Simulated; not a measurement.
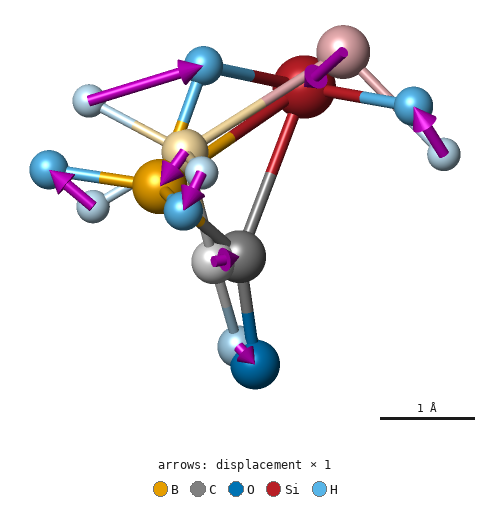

This is a relaxation of CH$_{4}$BOSi (charge −1). The starting structure is drawn faded, the final one solid; purple arrows show the displacements, at their true length. The two geometries are superimposed by the best rigid fit.

A ball-and-stick model, seen at a tilt.

It is one of the separated reactants of a reaction.

All numbers below come from an electronic-structure code, RKS PBE-D4/def2-SVPD. (force threshold 0.03 eV/Å; at most 250 steps)

> Atoms of which element are displaced furthest, and by how much?

Hydrogen: up to 1.31 Å, against 0.82 Å for silicon.

> What did the optimiser do to the structure, and how much energy did it gain?

An H atom moves most after the best rigid fit: 1.31 Å. Largest moves by element: H 1.31 Å, Si 0.82 Å, B 0.46 Å, C 0.33 Å, O 0.27 Å. Among the contacts that change: H–Si 2.799 → 1.733 Å, C–Si 2.629 → 1.975 Å, B–Si 2.151 → 2.392 Å, B–H 1.207 → 1.378 Å. Bond angles that change, for instance: Si–B–H 109.7° → 45.6°, C–B–H 72.7° → 115.1°, H–B–H 58.0° → 99.4°. After 15 accepted moves (17 points after the start) the energy has fallen by 407.7 kJ/mol. The largest force component goes from 3.3 to 0.025 eV/Å. The line search rejected the trial steps at points 13, 15 of the run.

Time and hardware: the run behind this (8 atoms in its input) took 41 s of wall time on 2 threads of Arm Neoverse V1. The command was `dft run in.yaml --threads 2 --pin off --events-out ev --progress --plain --max-ram 4352MiB`. The host was shared, and the program was a development build.
